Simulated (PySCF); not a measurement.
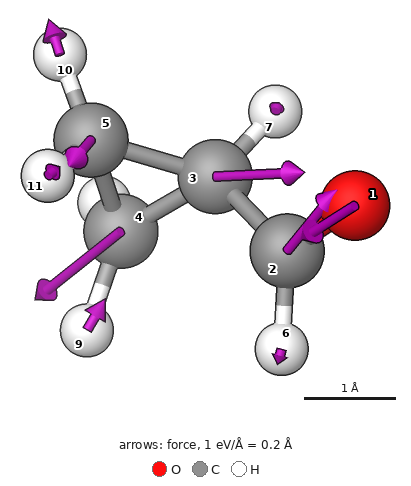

Starting geometry of C4H6O with the computed forces as purple arrows. A ball-and-stick model, seen from a free direction.

The start comes from MMFF94s. Its atoms were then displaced at random by about 0.03 Å.

These are results of PySCF, PBE0-D3(BJ)/def2-SVP geometry optimisation, gas phase, not measurements. 

Q: Is this structure relaxed? If not, where do the atoms go?

A: It isn't relaxed: the largest force vector, on a C atom, is 8.06 eV/Å. The final displacements have little in common with the starting forces (cosine between the two patterns 0.18). An H atom moves most after the best rigid fit: 0.86 Å. Largest moves by element: H 0.86 Å, O 0.74 Å, C 0.12 Å. Among the contacts that change: C–C 1.367 → 1.512 Å, C–H 1.168 → 1.094 Å, C–O 1.274 → 1.202 Å, C–H 1.038 → 1.092 Å. Among the angles between lasting bonds that change: C–C–H 126.8° → 117.4°, C–C–H 108.4° → 114.4°, C–C–H 124.6° → 118.8°. Among other motions, torsion angles change about C–C by about 55°. The energy falls by 1.081 eV in 11 geometry steps. The run took 35 s on 1 thread of Arm Neoverse V1, with other jobs on the host.
